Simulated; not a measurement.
# Run report: Sr7SnTi8O23, geometry relaxation (part 1 of 2)

- system: Sr7SnTi8O23 (defect cell, 39 atoms in the cell)
- method: DFT, PBEsol, PAW, plane waves

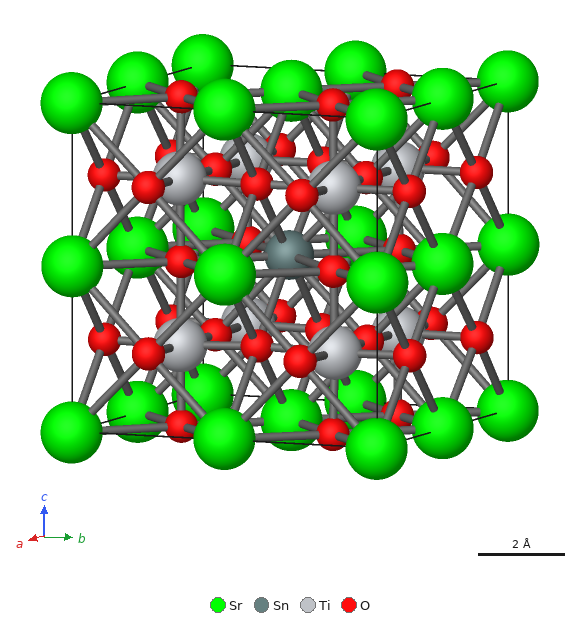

**Figure 1.** The starting structure (ball-and-stick view of the cell of the calculation, seen slightly off an axis).

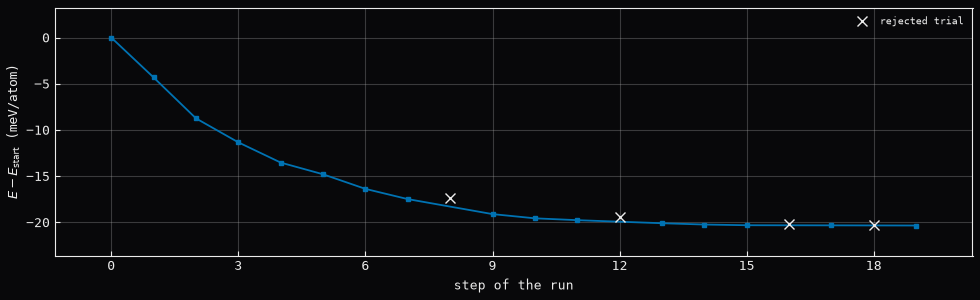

**Figure 2.** Progress of the relaxation, step by step (the first geometry is step 0 here and step 1 in the log).

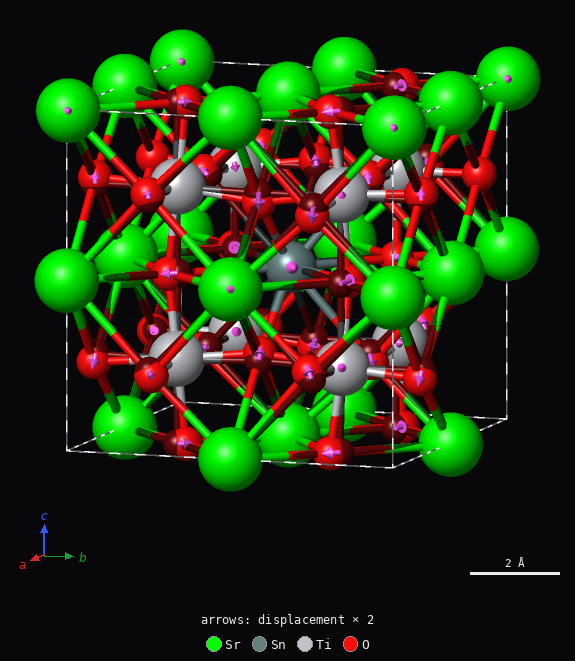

**Figure 3.** Start (faint) and end (solid) with the displacements as pink arrows, magnified 2 times (ball-and-stick view of the cell of the calculation (origin shifted), seen slightly off an axis). The energy falls by 20.3 meV per atom in 19 geometry steps. Largest force component: 1 eV/Å at the start, 0.016 eV/Å at the end. The line search rejected the trial steps at points 8, 12, 16, 18 (counted from 0) and went back. Sn8 moves most: 0.35 Å. Largest moves by element: Sn 0.35 Å, O 0.30 Å, Ti 0.13 Å, Sr 0.08 Å. The cell stays as it was. Among the contacts that change: Sn8–O17 2.772 → 3.319 Å, Sn8–O23 2.781 → 2.317 Å, Sn8–O38 2.723 → 2.336 Å, Sn8–O39 2.699 → 2.329 Å. Among the angles that change: Ti9–O17–Ti10 178.3° → 160.9°, Ti14–O39–Ti16 178.1° → 163.0°, Ti11–O18–Ti12 178.6° → 165.2°. (Atoms are counted from 1 in the order of the input.)

These pictures come from the run below.

## Input
```yaml
crystal:
  lattice:
    - [7.782821, 0.000000, 0.000000]
    - [0.000000, 7.782821, 0.000000]
    - [0.000000, 0.000000, 7.782821]
  atoms:
    - { symbol: Sr, position: [0.998926, 0.997349, 0.996992] }
    - { symbol: Sr, position: [0.000295, 0.000188, 0.501896] }
    - { symbol: Sr, position: [0.002120, 0.499543, 0.002615] }
    - { symbol: Sr, position: [0.000447, 0.500785, 0.501136] }
    - { symbol: Sr, position: [0.501700, 0.000043, 0.002461] }
    - { symbol: Sr, position: [0.500167, 0.998756, 0.500773] }
    - { symbol: Sr, position: [0.502592, 0.504572, 0.002337] }
    - { symbol: Sn, position: [0.503557, 0.498012, 0.503601] }
    - { symbol: Ti, position: [0.249120, 0.253000, 0.252765] }
    - { symbol: Ti, position: [0.250203, 0.249000, 0.751875] }
    - { symbol: Ti, position: [0.248000, 0.746487, 0.250752] }
    - { symbol: Ti, position: [0.251172, 0.746521, 0.751093] }
    - { symbol: Ti, position: [0.754486, 0.248638, 0.246693] }
    - { symbol: Ti, position: [0.757410, 0.247345, 0.753059] }
    - { symbol: Ti, position: [0.745336, 0.751683, 0.247481] }
    - { symbol: Ti, position: [0.747495, 0.749330, 0.748628] }
    - { symbol: O, position: [0.246150, 0.251912, 0.500170] }
    - { symbol: O, position: [0.250697, 0.743692, 0.999599] }
    - { symbol: O, position: [0.249901, 0.749771, 0.501355] }
    - { symbol: O, position: [0.750530, 0.250496, 0.000190] }
    - { symbol: O, position: [0.749977, 0.249502, 0.500307] }
    - { symbol: O, position: [0.751206, 0.747343, 0.000042] }
    - { symbol: O, position: [0.755351, 0.751442, 0.495900] }
    - { symbol: O, position: [0.000200, 0.249985, 0.248169] }
    - { symbol: O, position: [0.000243, 0.249203, 0.753550] }
    - { symbol: O, position: [0.003914, 0.748575, 0.250786] }
    - { symbol: O, position: [0.998521, 0.752352, 0.754020] }
    - { symbol: O, position: [0.502619, 0.255307, 0.249343] }
    - { symbol: O, position: [0.495391, 0.252759, 0.750839] }
    - { symbol: O, position: [0.497068, 0.751469, 0.253592] }
    - { symbol: O, position: [0.500439, 0.748981, 0.750564] }
    - { symbol: O, position: [0.249802, 0.004442, 0.248696] }
    - { symbol: O, position: [0.248844, 0.002463, 0.749598] }
    - { symbol: O, position: [0.258011, 0.498953, 0.248190] }
    - { symbol: O, position: [0.247953, 0.500905, 0.753131] }
    - { symbol: O, position: [0.750071, 0.998795, 0.251040] }
    - { symbol: O, position: [0.749029, 0.997247, 0.749985] }
    - { symbol: O, position: [0.750773, 0.499664, 0.256027] }
    - { symbol: O, position: [0.750252, 0.498616, 0.747396] }
  symmetry: { detect: false }
kpoints:
  mp_grid: { grid: [1, 1, 1], shift: [0.25, 0.25, 0.25] }
hamiltonian:
  xc: pbesol
scf:
  occupations: { method: fermi_dirac, width: 0.01 }
relax:
  f_tol: 0.03
  max_steps: 80
  escape_saddle: false
  adjacent_minimum: "off"
output:
  forces: true
  eigenvalues: true
  populations: true
```

Command:
```bash
dft run in.yaml --threads 8 --pin off --max-ram 13300MiB --runs-dir r --events-out ev --progress --plain
```

## Log
```
Pseudopotentials: kind: paw
Functional definition: PBEsol
  exchange = pbesol_x
  correlation = pbesol_c
Crystal: 39 atoms, lattice volume = 471.423 Å³
Basis set: ecut = 420 eV, 9171 PW (Γ), exchange–correlation on 108×108×108 points (8 copies of the dense FFT grid, shifted against one another)
Bands: 198, of which v1, the nominal top of the filled ones, is band 159 counted from 1 (158 counted from 0)
Symmetry: 1 space group operations
k-points: 1
Non-local potential: Sr, projectors of the file, l = 0: 3, l = 1: 2, l = 2: 2
Non-local potential: Sn, projectors of the file, l = 0: 2, l = 1: 2, l = 2: 2, l = 3: 2
Non-local potential: Ti, projectors of the file, l = 0: 3, l = 1: 2, l = 2: 3, l = 3: 1
Non-local potential: O, projectors of the file, l = 0: 2, l = 1: 2, l = 2: 1
PAW form: soft (Blöchl's): semilocal exchange-correlation on the pseudo side does not see the compensation charge
PAW frozen core: Sr, regenerated for the run's functional, and the local potential with it (the file was generated under x = pbe(κ = 0.804, μ = 0.2195149727645171), c = pbe(β = 0.06672455060314922))
PAW frozen core: Sn, regenerated for the run's functional, and the local potential with it (the file was generated under x = pbe(κ = 0.804, μ = 0.2195149727645171), c = pbe(β = 0.06672455060314922))
PAW frozen core: Ti, regenerated for the run's functional, and the local potential with it (the file was generated under x = pbe(κ = 0.804, μ = 0.2195149727645171), c = pbe(β = 0.06672455060314922))
PAW frozen core: O, regenerated for the run's functional, and the local potential with it (the file was generated under x = pbe(κ = 0.804, μ = 0.2195149727645171), c = pbe(β = 0.06672455060314922))
PAW one-centre angular grid: Sr, 110 points (default); XC on 64 Gauss nodes
PAW one-centre angular grid: Sn, 590 points (default); XC on 64 Gauss nodes
PAW one-centre angular grid: Ti, 590 points (default); XC on 64 Gauss nodes
PAW one-centre angular grid: O, 110 points (default); XC on 64 Gauss nodes
Initial density: superposition of atomic densities (neutral atoms: chi_scale 0, normalization atom), corrected by the library's trained network
Initial wavefunctions: pseudopotential atomic-orbital guess
Functional: x = pbesol(κ = 0.804, μ = 0.12345679012345678), c = pbesol(β = 0.046)
SCF iter   1: F=—  HF=-63146.740123 eV  |F-HF|=—  |Δ(HF+E_count)|=         —  Δρ=1.86e-2  dr2=2.09e0  ethr=1.77e-3  ⟨swp⟩=6.0  Hψ=871  notcnv=0  defer=9
preconditioner: auto → Resta (q_TF=auto, 2.555 Å⁻¹)  ε∞=5.7  [insulator: Δε(μ)=0.600 eV  Ē_g=12.271 eV  σ=0.010 eV  W_gap=1.00  n_scr=146 (ndim 8)  ℏωp=26.5 eV  f_vac=0.000  D(μ)=0.00/eV (n_scr^D=0)  ε∞_Penn≈5.7]
SCF iter   2: F=—  HF=-63146.345316 eV  |F-HF|=—  |Δ(HF+E_count)|=   3.95e-1  Δρ=5.68e-3  dr2=3.32e-1  ethr=6.57e-4  ⟨swp⟩=2.0  Hψ=266  notcnv=0  defer=33
SCF iter   3: F=—  HF=-63146.286073 eV  |F-HF|=—  |Δ(HF+E_count)|=   5.92e-2  Δρ=2.14e-3  dr2=2.83e-2  ethr=1.05e-4  ⟨swp⟩=2.0  Hψ=224  notcnv=0  defer=33
SCF iter   4: F=—  HF=-63146.280043 eV  |F-HF|=—  |Δ(HF+E_count)|=   6.03e-3  Δρ=4.95e-4  dr2=2.02e-3  ethr=8.91e-6  ⟨swp⟩=4.0  Hψ=245  notcnv=0  defer=31
SCF iter   5: F=—  HF=-63146.279201 eV  |F-HF|=—  |Δ(HF+E_count)|=   8.41e-4  Δρ=1.38e-4  dr2=1.16e-4  ethr=6.37e-7  ⟨swp⟩=2.0  Hψ=244  notcnv=0  defer=31
SCF iter   6: F=-63146.279182 eV  HF=-63146.279190 eV  |F-HF|=7.80e-6  |Δ(HF+E_count)|=   1.17e-5  Δρ=4.81e-5  dr2=1.23e-5  ethr=7.08e-9  ⟨swp⟩=13.0  Hψ=1157  notcnv=0
SCF 1 converged in 6 iterations: F = -63146.279182 eV  dr2 = 1.23e-5
  greatest PAW one-centre occupation: 0.999 electrons in one spin orbital (limit 2), on the Ti atom at site 15 (counted from 0), in its partial waves of l = 0
relax step   1: F+E_penalty+E_count = -63146.27918170 eV  Δ(F+E_penalty+E_count) = +0.000e0 eV  max|allowed force component| = 1.041e0 eV/Å  Δτ_max = 0.0000 Å  (6 SCF iters, dr2 threshold 2.25e-5 eV, accepted)
Initial density: handed on by an earlier stage of this run
Initial wavefunctions: those handed on with the density
SCF iter   1: F=—  HF=-63147.451808 eV  |F-HF|=—  |Δ(HF+E_count)|=         —  Δρ=2.83e-2  dr2=1.38e1  ethr=3.10e-3  ⟨swp⟩=6.0  Hψ=393  notcnv=0  defer=30
preconditioner: auto → Resta (q_TF=auto, 2.555 Å⁻¹)  ε∞=5.6  [insulator: Δε(μ)=0.044 eV  Ē_g=12.403 eV  σ=0.010 eV  W_gap=0.80  n_scr=146 (ndim 8)  ℏωp=26.5 eV  f_vac=0.000  D(μ)=36.47/eV (n_scr^D=436)  ε∞_Penn≈5.6]
SCF iter   2: F=—  HF=-63146.611140 eV  |F-HF|=—  |Δ(HF+E_count)|=   8.41e-1  Δρ=1.09e-2  dr2=8.71e-1  ethr=3.10e-3  ⟨swp⟩=3.0  Hψ=239  notcnv=0  defer=31
SCF iter   3: F=—  HF=-63146.500381 eV  |F-HF|=—  |Δ(HF+E_count)|=   1.11e-1  Δρ=6.13e-3  dr2=2.52e-1  ethr=2.74e-4  ⟨swp⟩=3.0  Hψ=178  notcnv=0  defer=31
SCF iter   4: F=—  HF=-63146.451433 eV  |F-HF|=—  |Δ(HF+E_count)|=   4.89e-2  Δρ=1.80e-3  dr2=3.17e-2  ethr=7.91e-5  ⟨swp⟩=5.0  Hψ=345  notcnv=0  defer=31
SCF iter   5: F=—  HF=-63146.448087 eV  |F-HF|=—  |Δ(HF+E_count)|=   3.35e-3  Δρ=7.68e-4  dr2=4.24e-3  ethr=9.95e-6  ⟨swp⟩=8.0  Hψ=267  notcnv=0  defer=25
SCF iter   6: F=—  HF=-63146.447649 eV  |F-HF|=—  |Δ(HF+E_count)|=   4.38e-4  Δρ=1.68e-4  dr2=2.75e-4  ethr=1.33e-6  ⟨swp⟩=2.0  Hψ=213  notcnv=0  defer=25
SCF iter   7: F=—  HF=-63146.447637 eV  |F-HF|=—  |Δ(HF+E_count)|=   1.26e-5  Δρ=9.32e-5  dr2=8.27e-5  ethr=8.64e-8  ⟨swp⟩=2.0  Hψ=247  notcnv=0  defer=25
SCF iter   8: F=-63146.447614 eV  HF=-63146.447631 eV  |F-HF|=1.74e-5  |Δ(HF+E_count)|=   5.60e-6  Δρ=4.52e-5  dr2=2.02e-5  ethr=2.13e-8  ⟨swp⟩=13.0  Hψ=1081  notcnv=0
SCF 2 converged in 8 iterations: F = -63146.447614 eV  dr2 = 2.02e-5
relax step   2: F+E_penalty+E_count = -63146.44761363 eV  Δ(F+E_penalty+E_count) = -1.684e-1 eV  max|allowed force component| = 8.373e-1 eV/Å  Δτ_max = 0.1956 Å  (8 SCF iters, dr2 threshold 6.77e-5 eV, accepted)
iter 1 solved again at ethr=1.18e-4 eV; its pass at ethr=3.10e-3 eV (dr2=3.74e-1 eV) is discarded
SCF iter   1: F=—  HF=-63146.694373 eV  |F-HF|=—  |Δ(HF+E_count)|=         —  Δρ=5.38e-3  dr2=3.95e-1  ethr=1.18e-4  ⟨swp⟩=2.0  Hψ=570  notcnv=0  defer=31
preconditioner: auto → Resta (q_TF=auto, 2.555 Å⁻¹)  ε∞=5.6  [insulator: Δε(μ)=0.291 eV  Ē_g=12.384 eV  σ=0.010 eV  W_gap=1.00  n_scr=146 (ndim 8)  ℏωp=26.5 eV  f_vac=0.000  D(μ)=0.00/eV (n_scr^D=0)  ε∞_Penn≈5.6]
relax step   3: F+E_penalty+E_count = -63146.62026776 eV  Δ(F+E_penalty+E_count) = -1.727e-1 eV  max|allowed force component| = 5.310e-1 eV/Å  Δτ_max = 0.0845 Å  (6 SCF iters, dr2 threshold 4.38e-5 eV, accepted)
preconditioner: auto → Resta (q_TF=auto, 2.555 Å⁻¹)  ε∞=5.6  [insulator: Δε(μ)=0.187 eV  Ē_g=12.393 eV  σ=0.010 eV  W_gap=1.00  n_scr=146 (ndim 8)  ℏωp=26.5 eV  f_vac=0.000  D(μ)=0.03/eV (n_scr^D=0)  ε∞_Penn≈5.6]
relax step   4: F+E_penalty+E_count = -63146.72145847 eV  Δ(F+E_penalty+E_count) = -1.012e-1 eV  max|allowed force component| = 4.656e-1 eV/Å  Δτ_max = 0.0716 Å  (6 SCF iters, dr2 threshold 1.00e-4 eV, accepted)
preconditioner: auto → Resta (q_TF=auto, 2.555 Å⁻¹)  ε∞=5.5  [insulator: Δε(μ)=0.146 eV  Ē_g=12.443 eV  σ=0.010 eV  W_gap=1.00  n_scr=146 (ndim 8)  ℏωp=26.5 eV  f_vac=0.000  D(μ)=0.27/eV (n_scr^D=0)  ε∞_Penn≈5.5]
relax step   5: F+E_penalty+E_count = -63146.80690292 eV  Δ(F+E_penalty+E_count) = -8.544e-2 eV  max|allowed force component| = 4.356e-1 eV/Å  Δτ_max = 0.1551 Å  (6 SCF iters, dr2 threshold 8.72e-5 eV, accepted)
preconditioner: auto → Resta (q_TF=auto, 2.555 Å⁻¹)  ε∞=5.5  [insulator: Δε(μ)=0.175 eV  Ē_g=12.460 eV  σ=0.010 eV  W_gap=1.00  n_scr=146 (ndim 8)  ℏωp=26.5 eV  f_vac=0.000  D(μ)=0.06/eV (n_scr^D=0)  ε∞_Penn≈5.5]
relax step   6: F+E_penalty+E_count = -63146.85627758 eV  Δ(F+E_penalty+E_count) = -4.937e-2 eV  max|allowed force component| = 2.596e-1 eV/Å  Δτ_max = 0.0298 Å  (6 SCF iters, dr2 threshold 1.00e-4 eV, accepted)
preconditioner: auto → Resta (q_TF=auto, 2.555 Å⁻¹)  ε∞=5.5  [insulator: Δε(μ)=0.180 eV  Ē_g=12.473 eV  σ=0.010 eV  W_gap=1.00  n_scr=146 (ndim 8)  ℏωp=26.5 eV  f_vac=0.000  D(μ)=0.05/eV (n_scr^D=0)  ε∞_Penn≈5.5]
relax step   7: F+E_penalty+E_count = -63146.91789938 eV  Δ(F+E_penalty+E_count) = -6.162e-2 eV  max|allowed force component| = 2.278e-1 eV/Å  Δτ_max = 0.0600 Å  (6 SCF iters, dr2 threshold 2.39e-5 eV, accepted)
preconditioner: auto → Resta (q_TF=auto, 2.555 Å⁻¹)  ε∞=5.5  [insulator: Δε(μ)=0.154 eV  Ē_g=12.492 eV  σ=0.010 eV  W_gap=1.00  n_scr=146 (ndim 8)  ℏωp=26.5 eV  f_vac=0.000  D(μ)=0.18/eV (n_scr^D=0)  ε∞_Penn≈5.5]
relax step   8: F+E_penalty+E_count = -63146.96106455 eV  Δ(F+E_penalty+E_count) = -4.317e-2 eV  max|allowed force component| = 2.474e-1 eV/Å  Δτ_max = 0.0908 Å  (6 SCF iters, dr2 threshold 1.84e-5 eV, accepted)
preconditioner: auto → Resta (q_TF=auto, 2.555 Å⁻¹)  ε∞=5.5  [insulator: Δε(μ)=0.321 eV  Ē_g=12.487 eV  σ=0.010 eV  W_gap=1.00  n_scr=146 (ndim 8)  ℏωp=26.5 eV  f_vac=0.000  D(μ)=0.00/eV (n_scr^D=0)  ε∞_Penn≈5.5]
relax step   9: F+E_penalty+E_count = -63146.95818993 eV  Δ(F+E_penalty+E_count) = +2.875e-3 eV  max|allowed force component| = 5.130e-1 eV/Å  Δτ_max = 0.1295 Å  (8 SCF iters, dr2 threshold 4.71e-5 eV, rejected (line search))
preconditioner: auto → Resta (q_TF=auto, 2.555 Å⁻¹)  ε∞=5.5  [insulator: Δε(μ)=0.082 eV  Ē_g=12.485 eV  σ=0.010 eV  W_gap=0.97  n_scr=146 (ndim 8)  ℏωp=26.5 eV  f_vac=0.000  D(μ)=6.49/eV (n_scr^D=26)  ε∞_Penn≈5.5]
relax step  10: F+E_penalty+E_count = -63147.02437092 eV  Δ(F+E_penalty+E_count) = -6.331e-2 eV  max|allowed force component| = 1.446e-1 eV/Å  Δτ_max = 0.0647 Å  (9 SCF iters, accepted)
preconditioner: auto → Resta (q_TF=auto, 2.555 Å⁻¹)  ε∞=5.5  [insulator: Δε(μ)=0.328 eV  Ē_g=12.465 eV  σ=0.010 eV  W_gap=1.00  n_scr=146 (ndim 8)  ℏωp=26.5 eV  f_vac=0.000  D(μ)=0.00/eV (n_scr^D=0)  ε∞_Penn≈5.5]
relax step  11: F+E_penalty+E_count = -63147.04212272 eV  Δ(F+E_penalty+E_count) = -1.775e-2 eV  max|allowed force component| = 1.528e-1 eV/Å  Δτ_max = 0.1000 Å  (6 SCF iters, dr2 threshold 7.14e-6 eV, accepted)
preconditioner: auto → Resta (q_TF=auto, 2.555 Å⁻¹)  ε∞=5.5  [insulator: Δε(μ)=0.148 eV  Ē_g=12.456 eV  σ=0.010 eV  W_gap=1.00  n_scr=146 (ndim 8)  ℏωp=26.5 eV  f_vac=0.000  D(μ)=0.24/eV (n_scr^D=0)  ε∞_Penn≈5.5]
relax step  12: F+E_penalty+E_count = -63147.04992403 eV  Δ(F+E_penalty+E_count) = -7.801e-3 eV  max|allowed force component| = 1.132e-1 eV/Å  Δτ_max = 0.0337 Å  (6 SCF iters, dr2 threshold 7.98e-6 eV, accepted)
preconditioner: auto → Resta (q_TF=auto, 2.555 Å⁻¹)  ε∞=5.5  [insulator: Δε(μ)=0.299 eV  Ē_g=12.466 eV  σ=0.010 eV  W_gap=1.00  n_scr=146 (ndim 8)  ℏωp=26.5 eV  f_vac=0.000  D(μ)=0.00/eV (n_scr^D=0)  ε∞_Penn≈5.5]
relax step  13: F+E_penalty+E_count = -63147.03487032 eV  Δ(F+E_penalty+E_count) = +1.505e-2 eV  max|allowed force component| = 2.867e-1 eV/Å  Δτ_max = 0.1057 Å  (6 SCF iters, dr2 threshold 7.04e-6 eV, rejected (line search))
preconditioner: auto → Resta (q_TF=auto, 2.555 Å⁻¹)  ε∞=5.5  [insulator: Δε(μ)=0.104 eV  Ē_g=12.461 eV  σ=0.010 eV  W_gap=0.99  n_scr=146 (ndim 8)  ℏωp=26.5 eV  f_vac=0.000  D(μ)=2.18/eV (n_scr^D=6)  ε∞_Penn≈5.5]
relax step  14: F+E_penalty+E_count = -63147.06285581 eV  Δ(F+E_penalty+E_count) = -1.293e-2 eV  max|allowed force component| = 1.100e-1 eV/Å  Δτ_max = 0.0509 Å  (8 SCF iters, accepted)
preconditioner: auto → Resta (q_TF=auto, 2.555 Å⁻¹)  ε∞=5.5  [insulator: Δε(μ)=0.231 eV  Ē_g=12.455 eV  σ=0.010 eV  W_gap=1.00  n_scr=146 (ndim 8)  ℏωp=26.5 eV  f_vac=0.000  D(μ)=0.00/eV (n_scr^D=0)  ε∞_Penn≈5.5]
```

Cost: the PBEsol relaxation behind this (39 atoms in its input) took 60 s of wall time on 8 threads of Intel Xeon Platinum 8488C. The host was shared, so the time is rough. The program was a development build.
